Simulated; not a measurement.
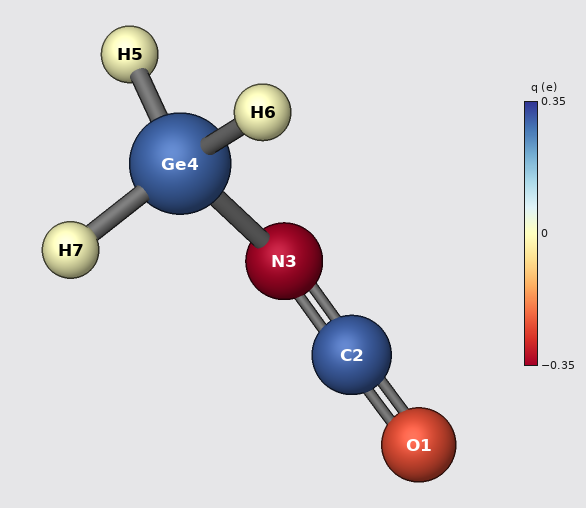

Atoms are coloured by their Mulliken charges. The computed structure is the end point of a PBE0-D4/def2-TZVP optimisation. Level of theory: RKS r2SCAN-D4/def2-TZVPP.

List the Mulliken charges.

```csv
atom,value (e)
O1,−0.25
C2,0.30
N3,−0.34
Ge4,0.29
H5,0.00
H6,0.00
H7,0.00
```

Mulliken values depend strongly on the basis set and can even reverse the polarity of a bond.

Run time: the r2SCAN-D4/def2-TZVPP single point behind this (7 atoms in its input) took 3 s of wall time on 2 threads of AMD EPYC 7R13. The host was shared with other jobs. The program was a development build.
